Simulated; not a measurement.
# How fast states decay through Y2MoWN6

Aim: relax a made-up compound, Y2MoWN6, and see how good a tunnel barrier it would be. It is built by putting Mo for part of the W in the YWN3 structure of space group Cmcm, with the volume rescaled by atomic radii. The parent structure comes from the Materials Project.

Method: r2SCAN DFT, plane waves, PAW files, in the first sound run; inputs show where later runs differ.

The structure was built from a prototype and need not be the compound's stable phase.

### 1. Set-up

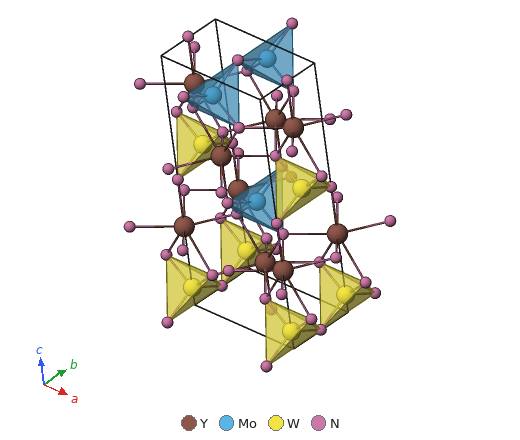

Start, viewed from a free direction; yttrium brown, molybdenum blue, tungsten yellow, nitrogen pink. This picture shows the conventional cell, with its axes. Some periodic images of atoms are drawn too.

Structure file:

```cif
data_structure
_symmetry_space_group_name_H-M 'P 1'
_symmetry_Int_Tables_number 1
_cell_length_a 6.8168
_cell_length_b 6.8168
_cell_length_c 6.0423
_cell_angle_alpha 90.000
_cell_angle_beta 90.000
_cell_angle_gamma 150.707
_cell_volume 137.38
loop_
_atom_site_label
_atom_site_type_symbol
_atom_site_fract_x
_atom_site_fract_y
_atom_site_fract_z
_atom_site_occupancy
Y1 Y 0.68527 0.31473 0.25000 1
Y2 Y 0.31473 0.68527 0.75000 1
Mo3 Mo 0.07070 0.92930 0.75000 1
W4 W 0.92930 0.07070 0.25000 1
N5 N 0.16003 0.83997 0.98201 1
N6 N 0.83997 0.16003 0.48201 1
N7 N 0.50324 0.49676 0.75000 1
N8 N 0.83997 0.16003 0.01799 1
N9 N 0.16003 0.83997 0.51799 1
N10 N 0.49676 0.50324 0.25000 1
```

### 2. Cell and atoms at rest

The substituted atoms don't fit the parent's cell, so cell and atoms relax together. A small smearing keeps the run stable in case the gap closes on the way.

Contents of input.yaml:

```yaml
crystal:
  lattice:
    - [1.7236543196, -6.5952672691, 0.0]
    - [1.7236543196, 6.5952672691, 0.0]
    - [0.0, 0.0, 6.0422606373]
  atoms:
    - { symbol: "Y", position: [0.68527, 0.31473, 0.25] }
    - { symbol: "Y", position: [0.31473, 0.68527, 0.75] }
    - { symbol: Mo, position: [0.0707, 0.9293, 0.75] }
    - { symbol: W, position: [0.9293, 0.0707, 0.25] }
    - { symbol: "N", position: [0.16003, 0.83997, 0.98201] }
    - { symbol: "N", position: [0.83997, 0.16003, 0.48201] }
    - { symbol: "N", position: [0.50324, 0.49676, 0.75] }
    - { symbol: "N", position: [0.83997, 0.16003, 0.01799] }
    - { symbol: "N", position: [0.16003, 0.83997, 0.51799] }
    - { symbol: "N", position: [0.49676, 0.50324, 0.25] }
kpoints:
  mp_grid: { grid: [6, 6, 4] }
scf:
  occupations: { method: gaussian, width: 0.03 }
hamiltonian:
  xc: r2scan
output:
  forces: true
  stress: true
relax:
  f_tol: 0.02
  max_steps: 60
  cell: {}
```

Started as:

```
dft run input.yaml --threads 2 --pin off --max-ram 4096MiB --backend cpu --events-out ev --progress --plain --runs-dir out
```

Numbers of over 12 decimals in the logs are rounded to 6 here.

The program printed:

```text
Engine: dft, aarch64-unknown-linux-gnu
Pseudopotentials: kind: paw
Pseudopotential: Y, paw, valence charge 11, recommended cutoff 500 eV (meta_gga), Y.paw
Pseudopotential: Mo, paw, valence charge 14, recommended cutoff 500 eV (meta_gga), Mo.paw
Pseudopotential: W, paw, valence charge 14, recommended cutoff 500 eV (meta_gga), W.paw
Pseudopotential: N, paw, valence charge 5, recommended cutoff 500 eV (meta_gga), N.paw
Functional definition: r2SCAN
  parameter k0 = 0.174
  parameter k1 = 0.065
  parameter a1 = 4.9479
  exchange = r2scan_x(k0 = k0, k1 = k1, a1 = a1)
  correlation = r2scan_c
Crystal: 10 atoms, lattice volume = 137.376 Å³
Basis set: ecut = 500 eV, 3525 PW (Γ), exchange–correlation on 200×200×180 points (64 copies of the dense FFT grid, shifted against one another)
Bands: 50, of which v1, the nominal top of the filled ones, is band 40 counted from 1 (39 counted from 0)
Symmetry: 4 space group operations
Space group: Amm2 (ITA 38), of the structure as read, at distance tolerance 5.2e-5 Å
k-points: 39 of 144 (time reversal used)
Non-local potential: Y, projectors of the file, l = 0: 3, l = 1: 2, l = 2: 2, l = 3: 1
Non-local potential: Mo, projectors of the file, l = 0: 3, l = 1: 2, l = 2: 2, l = 3: 1
Non-local potential: W, projectors of the file, l = 0: 3, l = 1: 2, l = 2: 2, l = 3: 1
Non-local potential: N, projectors of the file, l = 0: 2, l = 1: 2, l = 2: 1
PAW form: soft (Blöchl's): semilocal exchange-correlation on the pseudo side does not see the compensation charge
PAW frozen core: Y, regenerated for the run's functional (the file was generated under x = pbe(κ = 0.804, μ = 0.219515), c = pbe(β = 0.066725))
PAW frozen core: Mo, regenerated for the run's functional (the file was generated under x = pbe(κ = 0.804, μ = 0.219515), c = pbe(β = 0.066725))
PAW frozen core: W, regenerated for the run's functional (the file was generated under x = pbe(κ = 0.804, μ = 0.219515), c = pbe(β = 0.066725))
PAW frozen core: N, regenerated for the run's functional (the file was generated under x = pbe(κ = 0.804, μ = 0.219515), c = pbe(β = 0.066725))
PAW one-centre angular grid: Y, 590 points (default); XC on 160 Gauss nodes
PAW one-centre angular grid: Mo, 590 points (default); XC on 160 Gauss nodes
PAW one-centre angular grid: W, 590 points (default); XC on 160 Gauss nodes
PAW one-centre angular grid: N, 302 points (default); XC on 160 Gauss nodes
Initial density: superposition of atomic densities (neutral atoms: chi_scale 0, normalization atom), corrected by the library's trained network
Initial wavefunctions: pseudopotential atomic-orbital guess
Functional: x = r2scan, c = r2scan; τ floored in thin density (d = 2e-4 eV/Å³)
SCF iter   1: F=—  HF=-25404.627134 eV  |F-HF|=—  |Δ(HF+E_count)|=         —  Δρ=1.61e-2  dr2=5.72e-1  dr2_τ=7.96e-1  ethr=1.77e-3  ⟨swp⟩=6.4  Hψ=7415  notcnv=0  defer=11
preconditioner: auto → Resta (q_TF=auto, 2.493 Å⁻¹)  ε∞=4.6  [insulator: Δε(μ)=1.404 eV  Ē_g=12.869 eV  σ=0.030 eV  W_gap=1.00  n_scr=36 (ndim 8)  ℏωp=24.5 eV  f_vac=0.000  D(μ)=0.00/eV (n_scr^D=0)  ε∞_Penn≈4.6]
SCF iter   2: F=—  HF=-25404.717992 eV  |F-HF|=—  |Δ(HF+E_count)|=   9.09e-2  Δρ=9.09e-3  dr2=1.19e-1  dr2_τ=4.58e-2  ethr=7.15e-4  ⟨swp⟩=2.1  Hψ=3394  notcnv=0  defer=137
SCF iter   3: F=—  HF=-25404.704870 eV  |F-HF|=—  |Δ(HF+E_count)|=   1.31e-2  Δρ=4.13e-3  dr2=1.69e-2  dr2_τ=1.06e-3  ethr=1.49e-4  ⟨swp⟩=2.0  Hψ=2731  notcnv=0  defer=98
automatic band count: iteration 3 solves 49 bands in place of 50: the levels show a gap, and the empty bands left out lie too high to hold charge; the band table lists the bands solved (type scf.n_extra_bands for more)
SCF iter   4: F=—  HF=-25404.703566 eV  |F-HF|=—  |Δ(HF+E_count)|=   1.30e-3  Δρ=1.41e-3  dr2=3.30e-3  dr2_τ=6.35e-4  ethr=2.11e-5  ⟨swp⟩=2.0  Hψ=3204  notcnv=0  defer=98
SCF iter   5: F=—  HF=-25404.703165 eV  |F-HF|=—  |Δ(HF+E_count)|=   4.01e-4  Δρ=4.47e-4  dr2=2.04e-4  dr2_τ=3.23e-5  ethr=4.12e-6  ⟨swp⟩=2.0  Hψ=2731  notcnv=0  defer=98
SCF iter   6: F=—  HF=-25404.703192 eV  |F-HF|=—  |Δ(HF+E_count)|=   2.70e-5  Δρ=1.63e-4  dr2=4.67e-5  dr2_τ=6.84e-6  ethr=2.55e-7  ⟨swp⟩=2.0  Hψ=2726  notcnv=0  defer=98
SCF iter   7: F=—  HF=-25404.702805 eV  |F-HF|=—  |Δ(HF+E_count)|=   3.88e-4  Δρ=5.73e-5  dr2=6.48e-6  dr2_τ=3.96e-7  ethr=5.83e-8  ⟨swp⟩=2.1  Hψ=2737  notcnv=0  defer=98
SCF iter   8: F=—  HF=-25404.702805 eV  |F-HF|=—  |Δ(HF+E_count)|=   5.63e-7  Δρ=3.21e-5  dr2=1.80e-6  dr2_τ=2.45e-7  ethr=8.10e-9  ⟨swp⟩=2.0  Hψ=2740  notcnv=0  defer=98
SCF iter   9: F=-25404.702805 eV  HF=-25404.702805 eV  |F-HF|=4.47e-10  |Δ(HF+E_count)|=   1.78e-7  Δρ=6.99e-6  dr2=6.95e-8  dr2_τ=5.50e-9  ethr=1.25e-10  ⟨swp⟩=3.8  Hψ=7962  notcnv=0
SCF 1 converged in 9 iterations: F = -25404.702805 eV  dr2 = 6.95e-8
  greatest PAW one-centre occupation: 0.999 electrons in one spin orbital (limit 2), on the W atom at site 3 (counted from 0), in its partial waves of l = 0
relax step   1: F+E_penalty+E_count = -25404.70280495 eV  Δ(F+E_penalty+E_count) = +0.000e0 eV  max|allowed force component| = 8.827e-1 eV/Å  Δτ_max = 0.0000 Å  P = -3.182 GPa  Ω = 137.376 Å³  (9 SCF iters, dr2 threshold 1.00e-7 eV, accepted)
Crystal: 10 atoms, lattice volume = 135.091 Å³
Basis set: ecut = 500 eV, 3453 PW (Γ), exchange–correlation on 200×200×180 points (64 copies of the dense FFT grid, shifted against one another)
Initial density: handed on by an earlier stage of this run
Initial wavefunctions: those handed on with the density
iter 1 solved again at ethr=2.96e-5 eV; its pass at ethr=3.10e-3 eV (dr2=2.37e-2 eV) is discarded
SCF iter   1: F=—  HF=-25404.698834 eV  |F-HF|=—  |Δ(HF+E_count)|=         —  Δρ=4.03e-3  dr2=2.46e-2  dr2_τ=5.30e-2  ethr=2.96e-5  ⟨swp⟩=1.4  Hψ=9006  notcnv=0
automatic band count: iteration 1 solves 46 bands in place of 50: the levels show a gap, and the empty bands left out lie too high to hold charge; the band table lists the bands solved (type scf.n_extra_bands for more)
preconditioner: auto → Resta (q_TF=auto, 2.500 Å⁻¹)  ε∞=5.2  [insulator: Δε(μ)=1.185 eV  Ē_g=12.140 eV  σ=0.030 eV  W_gap=1.00  n_scr=36 (ndim 8)  ℏωp=24.7 eV  f_vac=0.001  D(μ)=0.00/eV (n_scr^D=0)  ε∞_Penn≈5.2]
SCF iter   2: F=—  HF=-25404.730480 eV  |F-HF|=—  |Δ(HF+E_count)|=   3.16e-2  Δρ=1.54e-3  dr2=2.80e-3  dr2_τ=1.42e-3  ethr=2.96e-5  ⟨swp⟩=2.0  Hψ=3315  notcnv=0
SCF iter   3: F=—  HF=-25404.730545 eV  |F-HF|=—  |Δ(HF+E_count)|=   6.45e-5  Δρ=8.69e-4  dr2=9.93e-4  dr2_τ=9.05e-5  ethr=3.49e-6  ⟨swp⟩=2.0  Hψ=2285  notcnv=0
[...]
iter 1 solved again at ethr=9.54e-6 eV; its pass at ethr=3.10e-3 eV (dr2=7.63e-3 eV) is discarded
SCF iter   1: F=—  HF=-25404.726095 eV  |F-HF|=—  |Δ(HF+E_count)|=         —  Δρ=1.75e-3  dr2=7.19e-3  dr2_τ=2.34e-2  ethr=9.54e-6  ⟨swp⟩=2.3  Hψ=8591  notcnv=0
automatic band count: iteration 1 solves 46 bands in place of 50: the levels show a gap, and the empty bands left out lie too high to hold charge; the band table lists the bands solved (type scf.n_extra_bands for more)
preconditioner: auto → Resta (q_TF=auto, 2.499 Å⁻¹)  ε∞=5.2  [insulator: Δε(μ)=1.155 eV  Ē_g=12.109 eV  σ=0.030 eV  W_gap=1.00  n_scr=36 (ndim 8)  ℏωp=24.7 eV  f_vac=0.002  D(μ)=0.00/eV (n_scr^D=0)  ε∞_Penn≈5.2]
SCF iter   2: F=—  HF=-25404.732899 eV  |F-HF|=—  |Δ(HF+E_count)|=   6.80e-3  Δρ=9.49e-4  dr2=8.68e-4  dr2_τ=2.58e-4  ethr=8.98e-6  ⟨swp⟩=2.0  Hψ=3308  notcnv=0
SCF iter   3: F=—  HF=-25404.732480 eV  |F-HF|=—  |Δ(HF+E_count)|=   4.20e-4  Δρ=5.08e-4  dr2=3.16e-4  dr2_τ=3.69e-5  ethr=1.09e-6  ⟨swp⟩=2.0  Hψ=2578  notcnv=0
SCF iter   4: F=—  HF=-25404.732479 eV  |F-HF|=—  |Δ(HF+E_count)|=   9.08e-7  Δρ=1.41e-4  dr2=2.89e-5  dr2_τ=6.39e-6  ethr=3.95e-7  ⟨swp⟩=2.1  Hψ=2756  notcnv=0
SCF iter   5: F=—  HF=-25404.732479 eV  |F-HF|=—  |Δ(HF+E_count)|=   1.85e-7  Δρ=5.33e-5  dr2=3.70e-6  dr2_τ=7.21e-7  ethr=3.61e-8  ⟨swp⟩=2.0  Hψ=2721  notcnv=0
SCF iter   6: F=-25404.732479 eV  HF=-25404.732479 eV  |F-HF|=6.84e-8  |Δ(HF+E_count)|=   4.02e-7  Δρ=1.99e-5  dr2=6.14e-7  dr2_τ=7.55e-8  ethr=1.25e-9  ⟨swp⟩=4.8  Hψ=6392  notcnv=0
SCF 3 converged in 6 iterations: F = -25404.732479 eV  dr2 = 6.14e-7
relax step   3: F+E_penalty+E_count = -25404.73247886 eV  Δ(F+E_penalty+E_count) = -2.350e-3 eV  max|allowed force component| = 1.759e-1 eV/Å  Δτ_max = 0.0113 Å  P = +0.265 GPa  Ω = 135.584 Å³  energy of the carried Pulay correction = +7.951e-4 eV  (6 SCF iters, dr2 threshold 1.00e-6 eV, accepted)
[...]
relax step   4: F+E_penalty+E_count = -25404.73446580 eV  Δ(F+E_penalty+E_count) = -1.987e-3 eV  max|allowed force component| = 7.023e-2 eV/Å  Δτ_max = 0.0076 Å  P = -0.049 GPa  Ω = 135.861 Å³  energy of the carried Pulay correction = +6.715e-4 eV  (6 SCF iters, dr2 threshold 1.00e-6 eV, accepted)
[...]
relax step   5: F+E_penalty+E_count = -25404.73457557 eV  Δ(F+E_penalty+E_count) = -1.098e-4 eV  max|allowed force component| = 2.249e-2 eV/Å  Δτ_max = 0.0009 Å  P = +0.016 GPa  Ω = 135.824 Å³  energy of the carried Pulay correction = +6.877e-4 eV  (4 SCF iters, dr2 threshold 3.08e-7 eV, accepted)
[...]
relax step   6: F+E_penalty+E_count = -25404.73461437 eV  Δ(F+E_penalty+E_count) = -3.881e-5 eV  max|allowed force component| = 1.612e-2 eV/Å  Δτ_max = 0.0019 Å  P = +0.011 GPa  Ω = 135.825 Å³  energy of the carried Pulay correction = +6.873e-4 eV  (5 SCF iters, dr2 threshold 3.16e-8 eV, accepted)
Initial wavefunctions: pseudopotential atomic-orbital guess (no wavefunctions were taken with the density)
iter 1 solved again at ethr=6.21e-8 eV; its pass at ethr=3.10e-3 eV (dr2=4.97e-5 eV) is discarded
SCF iter   1: F=—  HF=-25404.734039 eV  |F-HF|=—  |Δ(HF+E_count)|=         —  Δρ=3.01e-5  dr2=1.47e-7  dr2_τ=1.01e-6  ethr=6.21e-8  ⟨swp⟩=3.2  Hψ=13048  notcnv=0
preconditioner: auto → Resta (q_TF=auto, 2.498 Å⁻¹)  ε∞=4.7  [insulator: Δε(μ)=1.154 eV  Ē_g=12.864 eV  σ=0.030 eV  W_gap=1.00  n_scr=36 (ndim 8)  ℏωp=24.7 eV  f_vac=0.002  D(μ)=0.00/eV (n_scr^D=0)  ε∞_Penn≈4.7]
SCF iter   2: F=—  HF=-25404.733919 eV  |F-HF|=—  |Δ(HF+E_count)|=   1.20e-4  Δρ=1.58e-5  dr2=4.28e-8  dr2_τ=4.80e-8  ethr=1.84e-10  ⟨swp⟩=2.8  Hψ=3511  notcnv=0
SCF iter   3: F=—  HF=-25404.733920 eV  |F-HF|=—  |Δ(HF+E_count)|=   7.31e-8  Δρ=3.65e-6  dr2=1.93e-8  dr2_τ=4.32e-9  ethr=5.35e-11  ⟨swp⟩=2.0  Hψ=3042  notcnv=0
SCF iter   4: F=—  HF=-25404.733920 eV  |F-HF|=—  |Δ(HF+E_count)|=   2.27e-9  Δρ=5.69e-7  dr2=4.67e-10  dr2_τ=7.48e-11  ethr=2.41e-11  ⟨swp⟩=2.0  Hψ=2832  notcnv=0
SCF iter   5: F=—  HF=-25404.733920 eV  |F-HF|=—  |Δ(HF+E_count)|=  1.56e-10  Δρ=3.52e-7  dr2=2.00e-10  dr2_τ=2.57e-11  ethr=1.00e-12  ⟨swp⟩=5.0  Hψ=7250  notcnv=0
SCF iter   6: F=-25404.733920 eV  HF=-25404.733920 eV  |F-HF|=1.82e-11  |Δ(HF+E_count)|=  1.46e-11  Δρ=1.94e-7  dr2=6.04e-11  dr2_τ=1.07e-11  ethr=1.00e-12  ⟨swp⟩=4.9  Hψ=6411  notcnv=0
SCF 7 converged in 6 iterations: F = -25404.733920 eV  dr2 = 6.04e-11
relax step   7: F+E_penalty+E_count = -25404.73391954 eV  Δ(F+E_penalty+E_count) = +6.948e-4 eV  max|allowed force component| = 1.606e-2 eV/Å  Δτ_max = 0.0000 Å  P = +0.011 GPa  Ω = 135.825 Å³  stress off target by 4.90e-2 GPa  SCF on the basis re-selected at this cell (its energy is not comparable with the rows above)  (6 SCF iters)
basis re-selected at this cell: Δ(F+E_penalty+E_count) = +6.948e-4 eV, ΔP = +0.001 GPa vs the last step (what re-selecting the basis moved, of the pressure what is left beyond the Pulay correction that the steps carried, after the strain that the cell walked since its last selection, with what the two solves' SCF thresholds leave and, on support functions, any second-order correction that the steps lacked; it is no m [...]
SCF converged after 6 iterations
Free energy (F): -25404.733920 eV
Harris-Foulkes:  -25404.733920 eV  (|F-HF|=1.82e-11)
Internal energy: -25404.733920 eV  (E = F + TS)
E sigma→0 (E₀):  -25404.733920 eV
Fermi energy:    11.926989 eV
--- Per-component energies (eV) ---
  E_band       = -562.187700
  E_kinetic    = 2282.091771
  E_local      = -4467.544808  (includes V_loc(G=0)·N_el)
  E_nonlocal   = 512.520634
  E_hartree    = 1493.243025
  E_xc         = -1122.865551
  E_vxc        = -1468.984949  (∫ρ·V_xc dr)
  E_paw        = -18264.133948  (= ΣΔE_a)
  E_vpaw       = -490.747185  (= ΣTr[D̂ρ^β])
  E_aug_tail   = 0.000075  (compensation charges beyond the density's cutoff)
  E_vtau       = 83.990608  (kinetic-family band-sum trace: ∫τ·v_τ [+ j·A + Jᵃ·Aᵃ] dr)
  E_ewald      = -5836.750671
  E_core_change = -1.294447  (= ΣΔE_core)
  E_smearing   = -0.000000  (= −TS)
  E_closure    = 0.000000  (closes the sum)
  Σ components = -25404.733920   (vs F -25404.733920, Δ=0.00e0)
--- Forces (eV/Å), atoms counted from 1 ---
  atom   1  Y      0.00000000    -0.00266917     0.00000000
  atom   2  Y      0.00000000    -0.00428036     0.00000000
  atom   3  Mo     0.00000000    -0.01606002     0.00000000
  atom   4  W      0.00000000     0.00178892     0.00000000
  atom   5  N      0.00000000     0.00595557    -0.00177063
  atom   6  N     -0.00000000     0.00045340    -0.00261072
  atom   7  N      0.00000000     0.01028586     0.00000000
  atom   8  N      0.00000000     0.00045340     0.00261072
  atom   9  N      0.00000000     0.00595557     0.00177063
  atom  10  N      0.00000000    -0.00190499     0.00000000
  max |Σ_I F_I| component: 2.18e-5 eV/Å
--- Stress (GPa, compression-positive) ---
        0.048987       0.000000       0.000000
        0.000000       0.008148       0.000000
        0.000000       0.000000      -0.023223
  P = ⅓ Tr σ = 0.0113 GPa (0.113 kbar)
--- Relaxed structure (6 steps of the walk, 6 accepted, 1 SCFs on fresh bases) ---
  F+E_penalty+E_count = -25404.73391954 eV   max|allowed force component| = 1.606e-2 eV/Å   (the final SCF, on the basis selected at the relaxed cell)
  cell:  # Å, volume = 135.8252 Å³
    - [1.717122, -6.565873, 0.0]
    - [1.717122, 6.565873, 0.0]
    - [0.0, 0.0, 6.023610]
  atoms:
    - { symbol: Y, position: [0.684300, 0.315700, 0.250000] }
    - { symbol: Y, position: [0.315726, 0.684274, 0.750000] }
    - { symbol: Mo, position: [0.071628, 0.928372, 0.750000] }
    - { symbol: W, position: [0.928987, 0.071013, 0.250000] }
    - { symbol: N, position: [0.159526, 0.840474, 0.981092] }
    - { symbol: N, position: [0.839990, 0.160010, 0.481196] }
    - { symbol: N, position: [0.503748, 0.496252, 0.750000] }
    - { symbol: N, position: [0.839990, 0.160010, 0.018804] }
    - { symbol: N, position: [0.159526, 0.840474, 0.518908] }
    - { symbol: N, position: [0.496580, 0.503420, 0.250000] }
```

The job ended after 3 min (2 threads of Arm Neoverse V1, shared host; peak memory 0.98 GiB; 5.9 min of CPU time).

Step by step:

```
step  energy less that of the first step (eV)  largest force component (eV/Å)  pressure (GPa)  volume (Å³)
   1                                   0.0000                          0.8827           -3.18       137.38
   2                                  -0.0273                          0.2125            0.74       135.09
   3                                  -0.0297                          0.1759            0.27       135.58
   4                                  -0.0317                          0.0702           -0.05       135.86
   5                                  -0.0318                          0.0225            0.02       135.82
   6                                  -0.0318                          0.0161            0.01       135.83
  7*                                  -0.0311                          0.0161            0.01       135.83
```

Relaxation steps marked * repeat the geometry before them on a plane-wave basis chosen anew for their cell, so energy and pressure can jump there.

The run keeps the 4 symmetry operations that it works with, so distortions that break them were not tested.

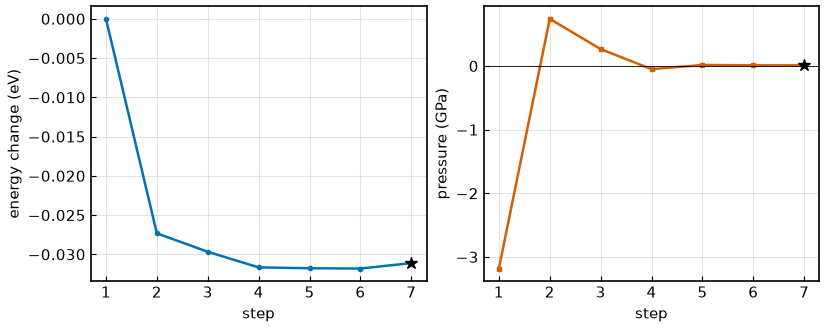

Energy and pressure along the relaxation. Stars mark steps on a basis chosen anew.

```
conventional cell, symmetrised  before   after  change
                         a (Å)   6.042   6.024  -0.3 %
                         b (Å)   3.447   3.434  -0.4 %
                         c (Å)  13.191  13.132  -0.4 %
              volume (Å³/atom)   13.74   13.58  -1.1 %
```

The atoms that moved most (Å, as changes of fractional coordinates times the final cell):

```
atom     dx      dy      dz  length
  Y2  0.000  -0.013   0.000   0.013
  Y1  0.000   0.013   0.000   0.013
 Mo3  0.000  -0.012   0.000   0.012
  N9  0.000   0.007   0.006   0.009
  N5  0.000   0.007  -0.006   0.009
  N7  0.000  -0.007   0.000   0.007
```

The relaxed structure:

```
Y Mo W N
1.0
     1.71712   -6.56587    0.00000
     1.71712    6.56587    0.00000
     0.00000    0.00000    6.02361
Y Mo W N
2 1 1 6
Direct
  0.68430 0.31570 0.25000
  0.31573 0.68427 0.75000
  0.07163 0.92837 0.75000
  0.92899 0.07101 0.25000
  0.15953 0.84047 0.98109
  0.83999 0.16001 0.48120
  0.50375 0.49625 0.75000
  0.83999 0.16001 0.01880
  0.15953 0.84047 0.51891
  0.49658 0.50342 0.25000
```

Numbers from this step:

```yaml
free_energy: -25404.7339 eV
fermi_energy: 11.93 eV
pressure: 0.01130 GPa
```

The largest force component on a free atom ends at 0.016 eV/Å.

[end of part 1 of 4]

[Logs are printed without paths, hosts, clocks, repeated set-up lines and the standing remarks that a program may print on its own settings, such as how far it seeks lower states.]

[Hosts, paths, dates, database ids (printed as entryN), source tags and the programs' standing remarks are cut or masked in the printed files.]
